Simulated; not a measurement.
Geometry relaxation, with input and output: AlBiO4 (part 1 of 2)

AlBiO4 (Cc, 12 atoms in the cell), computed with DFT PBE, scalar-relativistic, plane waves, PAW.

The structure was made by a generator, so it may or may not be a known phase. The run did not end well.

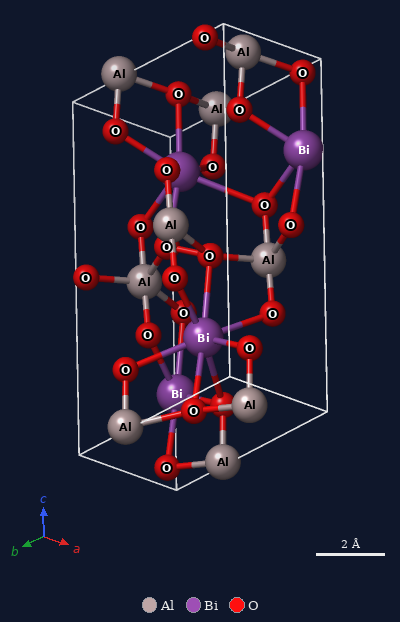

Fig. 1: The input geometry (ball-and-stick view of the cell 2 times as large as that of the calculation, set on its symmetry axes, seen at an oblique angle).

## Input
```yaml
crystal:
  lattice:
    - [1.8893978628, -3.5101203628, 0.0]
    - [1.8893978628, 3.5101203628, 0.0]
    - [-0.2461147223, 0.0, 11.5934910161]
  atoms:
    - { symbol: Al, position: [0.3866023721, 0.7090377023, 0.0002358884] }
    - { symbol: Al, position: [0.7090377023, 0.3866023721, 0.5002358884] }
    - { symbol: Bi, position: [0.1554715946, 0.0182673742, 0.7525511752] }
    - { symbol: Bi, position: [0.0182673742, 0.1554715946, 0.2525511752] }
    - { symbol: O, position: [0.7422185963, 0.3679828289, 0.6579105251] }
    - { symbol: O, position: [0.3679828289, 0.7422185963, 0.1579105251] }
    - { symbol: O, position: [0.4072167645, 0.703970572, 0.8424584862] }
    - { symbol: O, position: [0.703970572, 0.4072167645, 0.3424584862] }
    - { symbol: O, position: [0.2926351172, 0.1356831922, 0.9749446124] }
    - { symbol: O, position: [0.1374992278, 0.9473321643, 0.5223445011] }
    - { symbol: O, position: [0.9473321643, 0.1374992278, 0.0223445011] }
    - { symbol: O, position: [0.1356831922, 0.2926351172, 0.4749446124] }
basis:
  ecutwfc: 420
kpoints:
  mp_grid: { grid: [8, 8, 4] }
hamiltonian:
  xc: pbe
scf:
  occupations: { method: gaussian, width: 0.02 }
output:
  forces: true
  stress: true
  eigenvalues: true
relax:
  adjacent_minimum: "off"
  f_tol: 0.01
  max_steps: 80
  cell: { stress_tol: 0.05 }
```

Command:
```bash
dft run input.yaml --threads 1 --pin off --max-ram 2560MiB --backend cpu --events-out ev --progress --plain --runs-dir out
```

## Output
```
Engine: dft, aarch64-unknown-linux-gnu
Pseudopotentials: kind: paw
Pseudopotential: Al, paw, valence charge 3, recommended cutoff 420 eV (normal), Al.paw
Pseudopotential: Bi, paw, valence charge 15, recommended cutoff 420 eV (normal), Bi.paw
Pseudopotential: O, paw, valence charge 6, recommended cutoff 420 eV (normal), O.paw
Functional definition: PBE
  parameter kappa = 0.804
  parameter beta = 0.06672455060314922
  exchange = pbe_x(kappa = kappa, mu = beta*pi^2/3)
  correlation = pbe_c(beta = beta)
Crystal: 12 atoms, lattice volume = 153.776 Å³
Basis set: ecut = 420 eV, 3031 PW (Γ), exchange–correlation on 54×54×160 points (8 copies of the dense FFT grid, shifted against one another)
Bands: 54, of which v1, the nominal top of the filled ones, is band 42 counted from 1 (41 counted from 0)
Symmetry: 2 space group operations
Space group: Cc (ITA 9), of the structure as read, at distance tolerance 5.4e-5 Å
k-points: 78 of 256 (time reversal used)
Non-local potential: Al, projectors of the file, l = 0: 2, l = 1: 2, l = 2: 1
Non-local potential: Bi, projectors of the file, l = 0: 2, l = 1: 2, l = 2: 2, l = 3: 2
Non-local potential: O, projectors of the file, l = 0: 2, l = 1: 2, l = 2: 1
PAW form: soft (Blöchl's): semilocal exchange-correlation on the pseudo side does not see the compensation charge
PAW one-centre angular grid: Al, 110 points (default); XC on 64 Gauss nodes
PAW one-centre angular grid: Bi, 590 points (default); XC on 64 Gauss nodes
PAW one-centre angular grid: O, 110 points (default); XC on 64 Gauss nodes
Initial density: superposition of atomic densities (neutral atoms: chi_scale 0, normalization atom), corrected by the library's trained network
Initial wavefunctions: pseudopotential atomic-orbital guess
Functional: x = pbe(κ = 0.804, μ = 0.2195149727645171), c = pbe(β = 0.06672455060314922)
SCF iter   1: F=—  HF=-30405.600582 eV  |F-HF|=—  |Δ(HF+E_count)|=         —  Δρ=5.46e-3  dr2=6.67e-2  ethr=1.77e-3  ⟨swp⟩=6.1  Hψ=17328  notcnv=0  defer=18
preconditioner: auto → Resta (q_TF=auto, 2.467 Å⁻¹)  ε∞=3.8  [insulator: Δε(μ)=2.619 eV  Ē_g=16.459 eV  σ=0.020 eV  W_gap=1.00  n_scr=42 (ndim 8)  ℏωp=27.4 eV  f_vac=0.047  D(μ)=0.00/eV (n_scr^D=0)  ε∞_Penn≈3.8]
SCF iter   2: F=—  HF=-30405.589130 eV  |F-HF|=—  |Δ(HF+E_count)|=   1.15e-2  Δρ=3.03e-3  dr2=9.60e-3  ethr=7.94e-5  ⟨swp⟩=2.5  Hψ=7032  notcnv=0  defer=492
SCF iter   3: F=—  HF=-30405.588033 eV  |F-HF|=—  |Δ(HF+E_count)|=   1.10e-3  Δρ=1.28e-3  dr2=3.19e-3  ethr=1.14e-5  ⟨swp⟩=2.2  Hψ=5595  notcnv=0  defer=492
SCF iter   4: F=—  HF=-30405.587664 eV  |F-HF|=—  |Δ(HF+E_count)|=   3.70e-4  Δρ=4.43e-4  dr2=2.75e-4  ethr=3.80e-6  ⟨swp⟩=2.0  Hψ=5516  notcnv=0  defer=492
SCF iter   5: F=—  HF=-30405.587660 eV  |F-HF|=—  |Δ(HF+E_count)|=   3.81e-6  Δρ=1.61e-4  dr2=3.99e-5  ethr=3.27e-7  ⟨swp⟩=2.0  Hψ=5678  notcnv=0  defer=492
SCF iter   6: F=—  HF=-30405.587358 eV  |F-HF|=—  |Δ(HF+E_count)|=   3.02e-4  Δρ=1.22e-4  dr2=1.96e-5  ethr=4.75e-8  ⟨swp⟩=2.0  Hψ=5824  notcnv=0  defer=492
SCF iter   7: F=—  HF=-30405.587357 eV  |F-HF|=—  |Δ(HF+E_count)|=   1.25e-6  Δρ=2.79e-5  dr2=1.14e-6  ethr=2.34e-8  ⟨swp⟩=2.0  Hψ=5697  notcnv=0  defer=492
SCF iter   8: F=—  HF=-30405.587358 eV  |F-HF|=—  |Δ(HF+E_count)|=   1.20e-6  Δρ=9.75e-6  dr2=1.43e-7  ethr=1.36e-9  ⟨swp⟩=2.0  Hψ=5612  notcnv=0  defer=492
SCF iter   9: F=-30405.587358 eV  HF=-30405.587358 eV  |F-HF|=5.85e-8  |Δ(HF+E_count)|=   1.13e-7  Δρ=7.93e-6  dr2=9.00e-8  ethr=1.19e-10  ⟨swp⟩=9.6  Hψ=18868  notcnv=0
SCF 1 converged in 9 iterations: F = -30405.587358 eV  dr2 = 9.00e-8
  greatest PAW one-centre occupation: 0.991 electrons in one spin orbital (limit 2), on the Bi atom at site 3 (counted from 0), in its partial waves of l = 2
relax step   1: F+E_penalty+E_count = -30405.58735844 eV  Δ(F+E_penalty+E_count) = +0.000e0 eV  max|allowed force component| = 6.338e-2 eV/Å  Δτ_max = 0.0000 Å  P = +0.056 GPa  Ω = 153.776 Å³  (9 SCF iters, dr2 threshold 1.00e-7 eV, accepted)
Crystal: 12 atoms, lattice volume = 153.834 Å³
Initial density: handed on by an earlier stage of this run
Initial wavefunctions: those handed on with the density
iter 1 solved again at ethr=6.78e-7 eV; its pass at ethr=3.10e-3 eV (dr2=5.70e-4 eV) is discarded
SCF iter   1: F=—  HF=-30405.587813 eV  |F-HF|=—  |Δ(HF+E_count)|=         —  Δρ=1.25e-3  dr2=5.80e-4  ethr=6.78e-7  ⟨swp⟩=2.7  Hψ=15222  notcnv=0
preconditioner: auto → Resta (q_TF=auto, 2.467 Å⁻¹)  ε∞=3.8  [insulator: Δε(μ)=2.470 eV  Ē_g=16.438 eV  σ=0.020 eV  W_gap=1.00  n_scr=42 (ndim 8)  ℏωp=27.4 eV  f_vac=0.051  D(μ)=0.00/eV (n_scr^D=0)  ε∞_Penn≈3.8]
SCF iter   2: F=—  HF=-30405.587745 eV  |F-HF|=—  |Δ(HF+E_count)|=   6.82e-5  Δρ=6.02e-4  dr2=1.38e-4  ethr=6.78e-7  ⟨swp⟩=2.0  Hψ=5834  notcnv=0
SCF iter   3: F=—  HF=-30405.587428 eV  |F-HF|=—  |Δ(HF+E_count)|=   3.17e-4  Δρ=2.65e-4  dr2=3.31e-5  ethr=1.64e-7  ⟨swp⟩=2.0  Hψ=6116  notcnv=0
SCF iter   4: F=—  HF=-30405.587428 eV  |F-HF|=—  |Δ(HF+E_count)|=   5.90e-7  Δρ=3.98e-5  dr2=1.21e-6  ethr=3.94e-8  ⟨swp⟩=2.0  Hψ=5848  notcnv=0
SCF iter   5: F=—  HF=-30405.587429 eV  |F-HF|=—  |Δ(HF+E_count)|=   4.29e-7  Δρ=2.88e-5  dr2=1.18e-6  ethr=2.99e-10  ⟨swp⟩=7.0  Hψ=18997  notcnv=0
SCF iter   6: F=-30405.587428 eV  HF=-30405.587428 eV  |F-HF|=1.76e-8  |Δ(HF+E_count)|=   2.14e-7  Δρ=5.11e-6  dr2=2.12e-8  ethr=2.99e-10  ⟨swp⟩=3.0  Hψ=15137  notcnv=0
SCF 2 converged in 6 iterations: F = -30405.587428 eV  dr2 = 2.12e-8
  greatest PAW one-centre occupation: 0.991 electrons in one spin orbital (limit 2), on the Bi atom at site 2 (counted from 0), in its partial waves of l = 2
relax step   2: F+E_penalty+E_count = -30405.58742846 eV  Δ(F+E_penalty+E_count) = -7.003e-5 eV  max|allowed force component| = 3.921e-2 eV/Å  Δτ_max = 0.0037 Å  P = -0.004 GPa  Ω = 153.834 Å³  energy of the carried Pulay correction = -2.384e-4 eV  (6 SCF iters, dr2 threshold 2.51e-7 eV, accepted)
Crystal: 12 atoms, lattice volume = 153.782 Å³
iter 1 solved again at ethr=3.15e-7 eV; its pass at ethr=3.10e-3 eV (dr2=2.65e-4 eV) is discarded
SCF iter   1: F=—  HF=-30405.588253 eV  |F-HF|=—  |Δ(HF+E_count)|=         —  Δρ=8.38e-4  dr2=2.67e-4  ethr=3.15e-7  ⟨swp⟩=2.0  Hψ=16224  notcnv=0
preconditioner: auto → Resta (q_TF=auto, 2.467 Å⁻¹)  ε∞=3.8  [insulator: Δε(μ)=2.462 eV  Ē_g=16.436 eV  σ=0.020 eV  W_gap=1.00  n_scr=42 (ndim 8)  ℏωp=27.4 eV  f_vac=0.051  D(μ)=0.00/eV (n_scr^D=0)  ε∞_Penn≈3.8]
SCF iter   2: F=—  HF=-30405.588221 eV  |F-HF|=—  |Δ(HF+E_count)|=   3.17e-5  Δρ=3.96e-4  dr2=5.61e-5  ethr=3.15e-7  ⟨swp⟩=2.0  Hψ=5846  notcnv=0
SCF iter   3: F=—  HF=-30405.587892 eV  |F-HF|=—  |Δ(HF+E_count)|=   3.29e-4  Δρ=1.63e-4  dr2=1.41e-5  ethr=6.68e-8  ⟨swp⟩=2.0  Hψ=6183  notcnv=0
SCF iter   4: F=—  HF=-30405.587892 eV  |F-HF|=—  |Δ(HF+E_count)|=   8.45e-8  Δρ=3.43e-5  dr2=1.01e-6  ethr=1.68e-8  ⟨swp⟩=2.0  Hψ=5873  notcnv=0
SCF iter   5: F=—  HF=-30405.587893 eV  |F-HF|=—  |Δ(HF+E_count)|=   1.16e-7  Δρ=1.67e-5  dr2=3.37e-7  ethr=1.21e-9  ⟨swp⟩=2.0  Hψ=6240  notcnv=0
SCF iter   6: F=-30405.587893 eV  HF=-30405.587893 eV  |F-HF|=1.86e-9  |Δ(HF+E_count)|=   1.89e-8  Δρ=4.68e-6  dr2=2.63e-8  ethr=1.14e-10  ⟨swp⟩=3.2  Hψ=15675  notcnv=0
SCF 3 converged in 6 iterations: F = -30405.587893 eV  dr2 = 2.63e-8
relax step   3: F+E_penalty+E_count = -30405.58789255 eV  Δ(F+E_penalty+E_count) = -4.641e-4 eV  max|allowed force component| = 2.755e-2 eV/Å  Δτ_max = 0.0025 Å  P = +0.018 GPa  Ω = 153.782 Å³  energy of the carried Pulay correction = -2.327e-5 eV  (6 SCF iters, dr2 threshold 9.61e-8 eV, accepted)
iter 1 solved again at ethr=1.19e-7 eV; its pass at ethr=3.10e-3 eV (dr2=9.98e-5 eV) is discarded
SCF iter   1: F=—  HF=-30405.588132 eV  |F-HF|=—  |Δ(HF+E_count)|=         —  Δρ=3.96e-4  dr2=1.04e-4  ethr=1.19e-7  ⟨swp⟩=2.0  Hψ=16224  notcnv=0
preconditioner: auto → Resta (q_TF=auto, 2.467 Å⁻¹)  ε∞=3.8  [insulator: Δε(μ)=2.458 eV  Ē_g=16.431 eV  σ=0.020 eV  W_gap=1.00  n_scr=42 (ndim 8)  ℏωp=27.4 eV  f_vac=0.051  D(μ)=0.00/eV (n_scr^D=0)  ε∞_Penn≈3.8]
SCF iter   2: F=—  HF=-30405.588118 eV  |F-HF|=—  |Δ(HF+E_count)|=   1.43e-5  Δρ=1.95e-4  dr2=2.33e-5  ethr=1.19e-7  ⟨swp⟩=2.0  Hψ=6008  notcnv=0
SCF iter   3: F=—  HF=-30405.587785 eV  |F-HF|=—  |Δ(HF+E_count)|=   3.33e-4  Δρ=9.41e-5  dr2=6.11e-6  ethr=2.77e-8  ⟨swp⟩=2.1  Hψ=6172  notcnv=0
SCF iter   4: F=—  HF=-30405.587785 eV  |F-HF|=—  |Δ(HF+E_count)|=   4.02e-8  Δρ=1.73e-5  dr2=3.07e-7  ethr=7.27e-9  ⟨swp⟩=2.0  Hψ=5766  notcnv=0
SCF iter   5: F=—  HF=-30405.587785 eV  |F-HF|=—  |Δ(HF+E_count)|=   8.88e-8  Δρ=9.81e-6  dr2=1.36e-7  ethr=5.65e-11  ⟨swp⟩=6.7  Hψ=18656  notcnv=0
SCF iter   6: F=-30405.587785 eV  HF=-30405.587785 eV  |F-HF|=4.92e-9  |Δ(HF+E_count)|=   6.73e-9  Δρ=2.88e-6  dr2=1.06e-8  ethr=5.65e-11  ⟨swp⟩=2.8  Hψ=14333  notcnv=0
SCF 4 converged in 6 iterations: F = -30405.587785 eV  dr2 = 1.06e-8
relax step   4: F+E_penalty+E_count = -30405.58778535 eV  Δ(F+E_penalty+E_count) = +1.072e-4 eV  max|allowed force component| = 1.757e-2 eV/Å  Δτ_max = 0.0026 Å  P = -0.033 GPa  Ω = 153.834 Å³  energy of the carried Pulay correction = -2.388e-4 eV  (6 SCF iters, dr2 threshold 4.74e-8 eV, accepted)
Crystal: 12 atoms, lattice volume = 153.878 Å³
Basis set: ecut = 420 eV, 3035 PW (Γ), exchange–correlation on 54×54×160 points (8 copies of the dense FFT grid, shifted against one another)
iter 1 solved again at ethr=1.05e-6 eV; its pass at ethr=3.10e-3 eV (dr2=8.80e-4 eV) is discarded
SCF iter   1: F=—  HF=-30405.588068 eV  |F-HF|=—  |Δ(HF+E_count)|=         —  Δρ=1.59e-3  dr2=8.97e-4  ethr=1.05e-6  ⟨swp⟩=2.3  Hψ=12943  notcnv=0
preconditioner: auto → Resta (q_TF=auto, 2.466 Å⁻¹)  ε∞=3.8  [insulator: Δε(μ)=2.470 eV  Ē_g=16.433 eV  σ=0.020 eV  W_gap=1.00  n_scr=42 (ndim 8)  ℏωp=27.4 eV  f_vac=0.051  D(μ)=0.00/eV (n_scr^D=0)  ε∞_Penn≈3.8]
SCF iter   2: F=—  HF=-30405.588012 eV  |F-HF|=—  |Δ(HF+E_count)|=   5.57e-5  Δρ=7.91e-4  dr2=2.30e-4  ethr=1.05e-6  ⟨swp⟩=2.5  Hψ=6162  notcnv=0
SCF iter   3: F=—  HF=-30405.588018 eV  |F-HF|=—  |Δ(HF+E_count)|=   5.66e-6  Δρ=3.38e-4  dr2=6.61e-5  ethr=2.74e-7  ⟨swp⟩=2.0  Hψ=5993  notcnv=0
SCF iter   4: F=—  HF=-30405.587687 eV  |F-HF|=—  |Δ(HF+E_count)|=   3.31e-4  Δρ=4.15e-5  dr2=1.90e-6  ethr=7.86e-8  ⟨swp⟩=2.0  Hψ=5766  notcnv=0
SCF iter   5: F=—  HF=-30405.587687 eV  |F-HF|=—  |Δ(HF+E_count)|=   5.56e-9  Δρ=3.05e-5  dr2=1.25e-6  ethr=2.26e-9  ⟨swp⟩=2.0  Hψ=6362  notcnv=0
SCF iter   6: F=—  HF=-30405.587687 eV  |F-HF|=—  |Δ(HF+E_count)|=   1.83e-7  Δρ=8.25e-6  dr2=7.48e-8  ethr=1.49e-9  ⟨swp⟩=2.0  Hψ=5882  notcnv=0
SCF iter   7: F=—  HF=-30405.587687 eV  |F-HF|=—  |Δ(HF+E_count)|=   3.92e-8  Δρ=4.03e-6  dr2=2.12e-8  ethr=2.30e-11  ⟨swp⟩=4.6  Hψ=13952  notcnv=0
SCF iter   8: F=-30405.587687 eV  HF=-30405.587687 eV  |F-HF|=7.60e-10  |Δ(HF+E_count)|=   4.38e-9  Δρ=1.35e-6  dr2=2.44e-9  ethr=2.30e-11  ⟨swp⟩=4.0  Hψ=12446  notcnv=0
SCF 5 converged in 8 iterations: F = -30405.587687 eV  dr2 = 2.44e-9
relax step   5: F+E_penalty+E_count = -30405.58768706 eV  Δ(F+E_penalty+E_count) = +9.829e-5 eV  max|allowed force component| = 3.032e-2 eV/Å  Δτ_max = 0.0067 Å  P = -0.036 GPa  Ω = 153.878 Å³  energy of the carried Pulay correction = -4.225e-4 eV  (8 SCF iters, dr2 threshold 1.93e-8 eV, accepted)
Crystal: 12 atoms, lattice volume = 153.861 Å³
iter 1 solved again at ethr=1.89e-6 eV; its pass at ethr=3.10e-3 eV (dr2=1.59e-3 eV) is discarded
SCF iter   1: F=—  HF=-30405.588471 eV  |F-HF|=—  |Δ(HF+E_count)|=         —  Δρ=2.11e-3  dr2=1.63e-3  ethr=1.89e-6  ⟨swp⟩=2.6  Hψ=13486  notcnv=0
preconditioner: auto → Resta (q_TF=auto, 2.467 Å⁻¹)  ε∞=3.8  [insulator: Δε(μ)=2.480 eV  Ē_g=16.433 eV  σ=0.020 eV  W_gap=1.00  n_scr=42 (ndim 8)  ℏωp=27.4 eV  f_vac=0.052  D(μ)=0.00/eV (n_scr^D=0)  ε∞_Penn≈3.8]
SCF iter   2: F=—  HF=-30405.588371 eV  |F-HF|=—  |Δ(HF+E_count)|=   9.95e-5  Δρ=1.06e-3  dr2=4.14e-4  ethr=1.89e-6  ⟨swp⟩=2.3  Hψ=5950  notcnv=0
SCF iter   3: F=—  HF=-30405.588375 eV  |F-HF|=—  |Δ(HF+E_count)|=   4.14e-6  Δρ=4.57e-4  dr2=1.14e-4  ethr=4.92e-7  ⟨swp⟩=2.0  Hψ=5988  notcnv=0
SCF iter   4: F=—  HF=-30405.588370 eV  |F-HF|=—  |Δ(HF+E_count)|=   5.45e-6  Δρ=5.01e-5  dr2=2.64e-6  ethr=1.36e-7  ⟨swp⟩=2.1  Hψ=5814  notcnv=0
SCF iter   5: F=—  HF=-30405.588037 eV  |F-HF|=—  |Δ(HF+E_count)|=   3.32e-4  Δρ=3.91e-5  dr2=2.13e-6  ethr=3.14e-9  ⟨swp⟩=2.5  Hψ=6799  notcnv=0
SCF iter   6: F=—  HF=-30405.588037 eV  |F-HF|=—  |Δ(HF+E_count)|=   3.19e-7  Δρ=1.19e-5  dr2=1.41e-7  ethr=2.54e-9  ⟨swp⟩=2.0  Hψ=5451  notcnv=0
SCF iter   7: F=-30405.588037 eV  HF=-30405.588037 eV  |F-HF|=3.19e-8  |Δ(HF+E_count)|=   9.22e-8  Δρ=5.96e-6  dr2=4.69e-8  ethr=6.84e-11  ⟨swp⟩=4.7  Hψ=14611  notcnv=0
SCF 6 converged in 7 iterations: F = -30405.588037 eV  dr2 = 4.69e-8
relax step   6: F+E_penalty+E_count = -30405.58803704 eV  Δ(F+E_penalty+E_count) = -3.500e-4 eV  max|allowed force component| = 2.260e-2 eV/Å  Δτ_max = 0.0092 Å  P = +0.018 GPa  Ω = 153.861 Å³  energy of the carried Pulay correction = -3.525e-4 eV  (7 SCF iters, dr2 threshold 5.75e-8 eV, accepted)
Crystal: 12 atoms, lattice volume = 154.053 Å³
Basis set: ecut = 420 eV, 3047 PW (Γ), exchange–correlation on 54×54×160 points (8 copies of the dense FFT grid, shifted against one another)
iter 1 solved again at ethr=2.19e-5 eV; its pass at ethr=3.10e-3 eV (dr2=1.84e-2 eV) is discarded
```

Time and hardware: the PBE cell relaxation behind this (12 atoms in its input) was stopped at its time limit after 10 min of wall time on one thread of Arm Neoverse V1, with a peak memory of 0.82 GiB. The host was shared with other jobs. The program was a development build.
